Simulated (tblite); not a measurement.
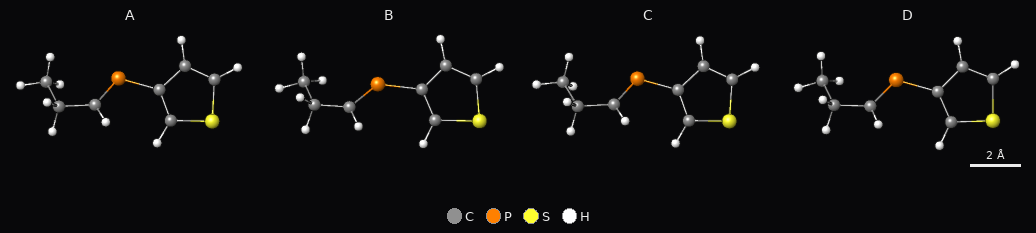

4 geometries from one relaxation of C7H9PS, in shuffled order. Style: ball-and-stick. Shown at a tilt.

The calculation used GFN2-xTB geometry optimisation, gas phase in tblite. 

Put them in the order of the run, from the start to the converged end.

Answer. B, D, A, C. They are steps 0, 11, 28, 81, at +27.2 kcal/mol, +2.79 kcal/mol, +0.55 kcal/mol relative to the last. The energy falls by 27.2 kcal/mol in 81 geometry steps. The largest move after the best rigid fit is that of an H atom, 0.46 Å. Largest moves by element: H 0.46 Å, S 0.41 Å, P 0.41 Å, C 0.30 Å. Among the contacts that change: C–S 1.842 → 1.717 Å, C–C 1.375 → 1.424 Å, C–C 1.450 → 1.491 Å, C–H 1.126 → 1.088 Å. Among the angles between lasting bonds that change: C–P–C 123.0° → 100.7°, C–S–C 83.1° → 91.0°, S–C–H 111.3° → 119.2°. Among other motions, torsion angles change about C–C by about 25°. The run took 0.55 s on 1 thread of Intel(R) Xeon(R) 6975P-C, with other jobs on the host.
